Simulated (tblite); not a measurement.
**Run report: C3H20S13Zr3, geometry relaxation (part 1 of 3)**

The run: geometry relaxation of C3H20S13Zr3. Method and program: GFN1-xTB geometry optimisation, gas phase (tblite 0.8.0).

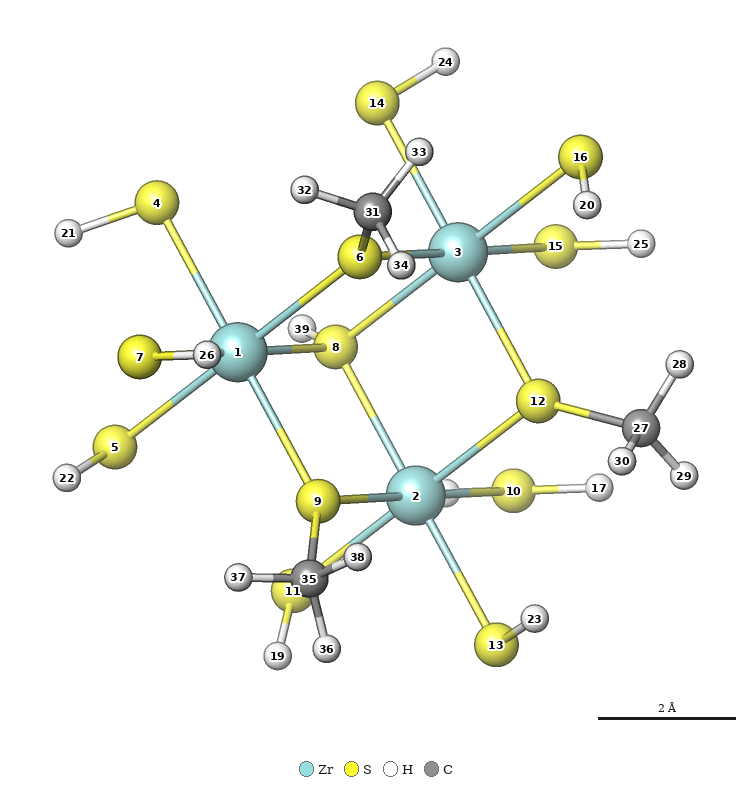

*The input geometry (ball-and-stick view, seen at a tilt; atoms are numbered from 1 in the order of the input). Sticks mark near contacts.*

Bond lengths as drawn: C–H 1.11 Å, C–S 1.81 Å, H–S 1.36 to 1.37 Å and S–Zr 2.55 to 2.57 Å.

## Input file
```
{"job": {"kind": "relax", "xc": "GFN1-xTB", "basis": "xTB"}, "charge": 0, "multiplicity": 1}
Zr    -1.926900    -1.050600    -0.845100
Zr     1.725000    -1.046200    -0.850400
Zr    -0.096600     2.118500    -0.842500
S     -3.762500     0.012100    -2.299700
S     -1.932800    -3.163100    -2.290100
S     -1.935100     1.063800     0.603900
S     -3.761700    -2.103700     0.603200
S     -0.098400     0.010400    -2.292000
S     -0.099100    -2.107500     0.606100
S      3.555400     0.006900    -2.291900
S      1.726100    -3.163100    -2.295600
S      1.725700     1.062300     0.606500
S      3.554800    -2.104700     0.611500
S     -1.929600     3.176800    -2.296200
S      1.726000     3.182500    -2.293300
S     -0.103700     4.234500     0.612800
H      4.197500     0.766700    -1.346200
H      3.250800    -0.560700    -3.504300
H      1.727600    -4.116000    -1.309500
H     -0.099000     3.663000     1.854200
H     -4.402900    -1.121300    -2.722700
H     -2.607700    -4.013900    -1.461400
H      3.255300    -1.535700     1.823000
H     -1.283800     4.306300    -2.704000
H      2.367600     3.937100    -1.346200
H     -3.461600    -1.541200     1.818900
C      2.652000     1.599500     2.068700
H      2.436300     2.667200     2.273800
H      3.738600     1.466100     1.887100
H      2.345900     0.986500     2.946400
C     -2.851300     1.597800     2.068300
H     -3.899800     1.226200     2.004600
H     -2.861300     2.705600     2.117800
H     -2.370100     1.186700     2.984300
C     -0.100600    -3.169500     2.066100
H      0.803100    -3.811500     2.055900
H     -1.009800    -3.809700     2.057600
H     -0.098100    -2.541200     2.981600
H     -0.100700     0.003800    -3.663600
```

The first line tells a small driver script what to run in tblite; the rest is the geometry in Å.

Hardware: 2 CPU threads, shared host.

Launched with:
```bash
OMP_NUM_THREADS=2 python <driver script> task.json out
```

## What the program printed
```
step      E/eV     max force
  0   -1896.62278    4.003
  1   -1897.81848    3.243
  2   -1899.46651    2.618
  3   -1899.83081    1.945
  4   -1900.34054    1.407
  5   -1900.68366    1.632
  6   -1900.87903    1.511
  7   -1901.03661    0.860
  8   -1901.10853    0.817
  9   -1901.19796    1.292
 10   -1901.32386    1.325
 11   -1901.45083    0.955
 12   -1901.53732    0.863
 13   -1901.59898    0.554
 14   -1901.63190    0.347
 15   -1901.64795    0.222
 16   -1901.66130    0.247
 17   -1901.67628    0.328
 18   -1901.69607    0.427
 19   -1901.72013    0.344
 20   -1901.74296    0.295
 21   -1901.76334    0.326
 22   -1901.78064    0.380
 23   -1901.79527    0.283
 24   -1901.80862    0.205
 25   -1901.81912    0.205
 26   -1901.82821    0.231
 27   -1901.83763    0.213
 28   -1901.84809    0.212
 29   -1901.85830    0.178
 30   -1901.86638    0.202
 31   -1901.87227    0.198
 32   -1901.87781    0.232
 33   -1901.88451    0.206
 34   -1901.89636    0.242
 35   -1901.90118    0.169
 36   -1901.90687    0.152
 37   -1901.91123    0.164
 38   -1901.91589    0.176
 39   -1901.91929    0.107
 40   -1901.92192    0.112
 41   -1901.92435    0.112
 42   -1901.92749    0.172
 43   -1901.93118    0.160
 44   -1901.93461    0.128
 45   -1901.93733    0.117
 46   -1901.93979    0.138
 47   -1901.94282    0.148
 48   -1901.94729    0.164
 49   -1901.95487    0.211
 50   -1901.96182    0.191
 51   -1901.96702    0.124
 52   -1901.97073    0.127
 53   -1901.97433    0.164
 54   -1901.97784    0.152
 55   -1901.98075    0.136
 56   -1901.98304    0.086
 57   -1901.98536    0.084
 58   -1901.98763    0.125
 59   -1901.99003    0.140
 60   -1901.99197    0.079
 61   -1901.99335    0.072
 62   -1901.99476    0.093
 63   -1901.99674    0.134
 64   -1901.99947    0.130
 65   -1902.00255    0.138
 66   -1902.00513    0.108
 67   -1902.00701    0.088
 68   -1902.00859    0.083
 69   -1902.01030    0.105
 70   -1902.01224    0.125
 71   -1902.01440    0.103
 72   -1902.01639    0.100
 73   -1902.01792    0.065
 74   -1902.01909    0.079
 75   -1902.02041    0.083
 76   -1902.02160    0.086
 77   -1902.02278    0.060
 78   -1902.02393    0.079
 79   -1902.02559    0.101
 80   -1902.02780    0.154
 81   -1902.03076    0.143
 82   -1902.03329    0.089
 83   -1902.03520    0.095
 84   -1902.03639    0.099
 85   -1902.03791    0.073
 86   -1902.04004    0.073
 87   -1902.04145    0.072
 88   -1902.04282    0.065
 89   -1902.04392    0.070
 90   -1902.04517    0.082
 91   -1902.04650    0.080
 92   -1902.04824    0.092
 93   -1902.05001    0.071
 94   -1902.05179    0.073
 95   -1902.05392    0.086
 96   -1902.05648    0.102
 97   -1902.05930    0.121
 98   -1902.06200    0.125
 99   -1902.06391    0.107
100   -1902.06522    0.091
101   -1902.06659    0.082
102   -1902.06837    0.090
103   -1902.07031    0.107
104   -1902.07269    0.115
105   -1902.07526    0.099
106   -1902.07755    0.107
107   -1902.07962    0.125
108   -1902.08174    0.120
109   -1902.08421    0.119
110   -1902.08640    0.098
111   -1902.08511    0.265
112   -1902.08937    0.120
113   -1902.09077    0.088
114   -1902.09345    0.071
115   -1902.09676    0.111
116   -1902.09929    0.115
117   -1902.10208    0.083
118   -1902.10419    0.132
119   -1902.10629    0.091
120   -1902.10851    0.097
121   -1902.11036    0.074
122   -1902.11160    0.078
123   -1902.11367    0.073
124   -1902.11576    0.083
125   -1902.11810    0.082
126   -1902.11971    0.084
127   -1902.12090    0.078
128   -1902.12191    0.058
129   -1902.12341    0.068
130   -1902.12467    0.075
131   -1902.12671    0.103
132   -1902.12913    0.117
133   -1902.13163    0.113
134   -1902.13413    0.092
135   -1902.13644    0.069
136   -1902.13838    0.093
137   -1902.13998    0.076
138   -1902.14112    0.147
139   -1902.14290    0.089
140   -1902.14494    0.064
141   -1902.14701    0.053
142   -1902.14857    0.081
143   -1902.15010    0.101
144   -1902.15224    0.083
145   -1902.15409    0.072
146   -1902.15522    0.063
147   -1902.15594    0.055
148   -1902.15665    0.098
149   -1902.15778    0.071
150   -1902.15906    0.049
151   -1902.15982    0.042
152   -1902.16069    0.045
153   -1902.16166    0.055
154   -1902.16296    0.066
155   -1902.16465    0.073
156   -1902.16640    0.065
157   -1902.16783    0.072
158   -1902.16850    0.108
159   -1902.16926    0.071
160   -1902.16996    0.051
161   -1902.17060    0.034
162   -1902.17127    0.042
163   -1902.17189    0.057
164   -1902.17244    0.053
165   -1902.17308    0.038
166   -1902.17378    0.037
167   -1902.17451    0.046
168   -1902.17524    0.043
169   -1902.17612    0.047
170   -1902.17708    0.039
171   -1902.17792    0.054
172   -1902.17860    0.045
173   -1902.17923    0.048
174   -1902.18004    0.039
175   -1902.18086    0.051
176   -1902.18196    0.065
177   -1902.18317    0.073
178   -1902.18443    0.051
179   -1902.18553    0.050
180   -1902.18643    0.051
181   -1902.18719    0.066
182   -1902.18797    0.066
183   -1902.18908    0.064
184   -1902.19062    0.088
185   -1902.19141    0.064
186   -1902.19245    0.052
187   -1902.19344    0.048
188   -1902.19438    0.040
189   -1902.19508    0.047
190   -1902.19562    0.050
191   -1902.19617    0.041
192   -1902.19686    0.045
193   -1902.19776    0.046
194   -1902.19852    0.078
195   -1902.19883    0.137
196   -1902.19962    0.042
197   -1902.19997    0.034
198   -1902.20054    0.032
199   -1902.20104    0.069
200   -1902.20160    0.036
201   -1902.20205    0.043
202   -1902.20233    0.028
203   -1902.20257    0.031
204   -1902.20292    0.031
205   -1902.20334    0.039
206   -1902.20377    0.046
207   -1902.20417    0.033
208   -1902.20451    0.036
209   -1902.20482    0.033
210   -1902.20520    0.036
211   -1902.20558    0.038
212   -1902.20592    0.042
213   -1902.20622    0.038
214   -1902.20651    0.039
215   -1902.20686    0.041
216   -1902.20725    0.040
217   -1902.20764    0.030
218   -1902.20798    0.036
219   -1902.20825    0.038
220   -1902.20850    0.030
221   -1902.20875    0.021
222   -1902.20896    0.023
223   -1902.20914    0.018
```

## Trajectory as extended XYZ (Å, eV, eV/Å), 13 of the 24 frames kept, from step=0 to step=223
```
39
Properties=species:S:1:pos:R:3:forces:R:3 step=0 energy=-1896.62278
Zr   -1.9269   -1.0506   -0.8451   -3.6090  -1.5610  -0.3290
Zr    1.7250   -1.0462   -0.8504    1.2430  -2.6330   1.2170
Zr   -0.0966    2.1185   -0.8425   -0.7860   3.9170  -0.2480
S    -3.7625    0.0121   -2.2997    0.6120  -1.1150   0.3670
S    -1.9328   -3.1631   -2.2901   -0.3580   0.5130   1.0560
S    -1.9351    1.0638    0.6039    0.5800  -0.3000  -0.5150
S    -3.7617   -2.1037    0.6032    1.0980   0.7090   0.1550
S    -0.0984    0.0104   -2.2920    0.3430  -0.1360  -1.5440
S    -0.0991   -2.1075    0.6061    0.3490   0.6520  -0.5920
S     3.5554    0.0069   -2.2919   -2.6300  -1.5740   1.9750
S     1.7261   -3.1631   -2.2956    0.1050   0.5980   1.1690
S     1.7257    1.0623    0.6065    0.0440  -0.4310  -0.4460
S     3.5548   -2.1047    0.6115   -0.9980   0.9510   0.0110
S    -1.9296    3.1768   -2.2962    1.2960  -0.0340   0.4430
S     1.7260    3.1825   -2.2933   -0.2550  -0.1320   1.1380
S    -0.1037    4.2345    0.6128    0.1230  -1.3190   0.0560
H     4.1975    0.7667   -1.3462    0.8460   0.2770  -1.9380
H     3.2508   -0.5607   -3.5043    1.7980   1.2890  -0.1480
H     1.7276   -4.1160   -1.3095    0.0340   0.6770  -0.6570
H    -0.0990    3.6630    1.8542    0.0010   0.2810  -0.5980
H    -4.4029   -1.1213   -2.7227    0.4030   0.6470   0.2560
H    -2.6077   -4.0139   -1.4614    0.4060   0.5010  -0.4540
H     3.2553   -1.5357    1.8230    0.1840  -0.3460  -0.7370
H    -1.2838    4.3063   -2.7040   -0.3070  -0.5880   0.2160
H     2.3676    3.9371   -1.3462   -0.4530  -0.4730  -0.5830
H    -3.4616   -1.5412    1.8189   -0.1640  -0.3400  -0.7080
C     2.6520    1.5995    2.0687    0.2820   0.0050   0.5820
H     2.4363    2.6672    2.2738    0.1070  -0.5970  -0.1530
H     3.7386    1.4661    1.8871   -0.6350   0.1000   0.1360
H     2.3459    0.9865    2.9464    0.2230   0.4270  -0.5670
C    -2.8513    1.5978    2.0683   -0.4090   0.0900   0.5220
H    -3.8998    1.2262    2.0046    0.7370   0.2480   0.0410
H    -2.8613    2.7056    2.1178    0.0370  -0.6310  -0.0310
H    -2.3701    1.1867    2.9843   -0.3220   0.2900  -0.5950
C    -0.1006   -3.1695    2.0661    0.0590  -0.3670   0.5910
H     0.8031   -3.8115    2.0559   -0.4980   0.3410   0.0290
H    -1.0098   -3.8097    2.0576    0.5810   0.4470  -0.0270
H    -0.0981   -2.5412    2.9816   -0.0070  -0.4040  -0.5110
H    -0.1007    0.0038   -3.6636   -0.0620   0.0230   1.4170
39
Properties=species:S:1:pos:R:3:forces:R:3 step=2 energy=-1899.46651
Zr   -2.1600   -1.1458   -0.8718    0.7180   0.5070  -0.2320
Zr    1.7841   -1.2224   -0.7602   -1.8590  -0.3680   1.0630
Zr   -0.1476    2.3662   -0.8609    0.3880  -0.9540  -0.0900
S    -3.7168   -0.0517   -2.2722   -0.0950   0.7490  -0.2410
S    -1.9519   -3.1219   -2.2276    0.2250   0.2920  -0.4160
S    -1.9004    1.0455    0.5783    0.1580  -0.1350   0.0010
S    -3.6965   -2.0663    0.6057   -1.0570  -0.9770   0.3570
S    -0.0742    0.0015   -2.3393    0.1300  -0.0450   2.6150
S    -0.0775   -2.0721    0.5806   -0.3290  -0.1590   0.5270
S     3.3747   -0.1009   -2.1531    0.6130   0.5510  -0.5620
S     1.7363   -3.1147   -2.2266    0.2220   0.3390  -0.6050
S     1.7310    1.0340    0.5786   -0.0020  -0.1570  -0.2210
S     3.4955   -2.0500    0.6035    0.9710  -0.6850   0.0880
S    -1.8500    3.1675   -2.2649   -0.7730  -0.1150  -0.4000
S     1.7026    3.1664   -2.2276   -0.3550  -0.4730  -0.4600
S    -0.0951    4.1586    0.6097    0.1110   1.4310   0.4830
H     4.2556    0.7814   -1.4995   -0.4190  -0.7620  -1.9500
H     3.3873   -0.4594   -3.5089    1.1290   1.2070   1.2290
H     1.7294   -4.0795   -1.3449   -0.0260  -0.4270   0.3210
H    -0.0989    3.6759    1.8241   -0.0010  -0.2640   0.4730
H    -4.3821   -1.0887   -2.7098   -0.3260  -0.4440  -0.2390
H    -2.5866   -3.9887   -1.4842   -0.2510  -0.4260   0.3240
H     3.2643   -1.5531    1.7848   -0.1280   0.2530   0.5800
H    -1.2990    4.2766   -2.6933    0.1850   0.4410  -0.2000
H     2.3437    3.9133   -1.3754    0.3250   0.3960   0.4460
H    -3.4688   -1.5581    1.7827    0.1650   0.2790   0.5640
C     2.6587    1.5969    2.0821   -0.5150  -0.2650  -0.9690
H     2.4414    2.6361    2.2655   -0.1340   0.3480  -0.0120
H     3.7086    1.4713    1.8954    0.5090  -0.0560  -0.0490
H     2.3565    1.0058    2.9223   -0.1720  -0.3380   0.4750
C    -2.8589    1.5987    2.0767    0.7050  -0.2650  -1.0310
H    -3.8658    1.2372    2.0065   -0.4980  -0.2160  -0.1010
H    -2.8592    2.6740    2.1164    0.0390   0.4220  -0.0420
H    -2.3862    1.2009    2.9557    0.2460  -0.2010   0.3680
C    -0.0955   -3.1756    2.0781    0.0780   0.6870  -0.9500
H     0.7803   -3.7964    2.0585    0.4190  -0.2830  -0.0020
H    -0.9811   -3.7866    2.0552   -0.3500  -0.1650  -0.1150
H    -0.0983   -2.5606    2.9588    0.0130   0.2960   0.3730
H    -0.1049    0.0049   -3.6014   -0.0590  -0.0180  -1.4000
```

Timing: the GFN1-xTB geometry optimisation behind this (39 atoms in its input) took 23 s on 2 threads of Arm Neoverse N1, with a peak memory of 0.17 GiB. The machine was shared with other jobs.
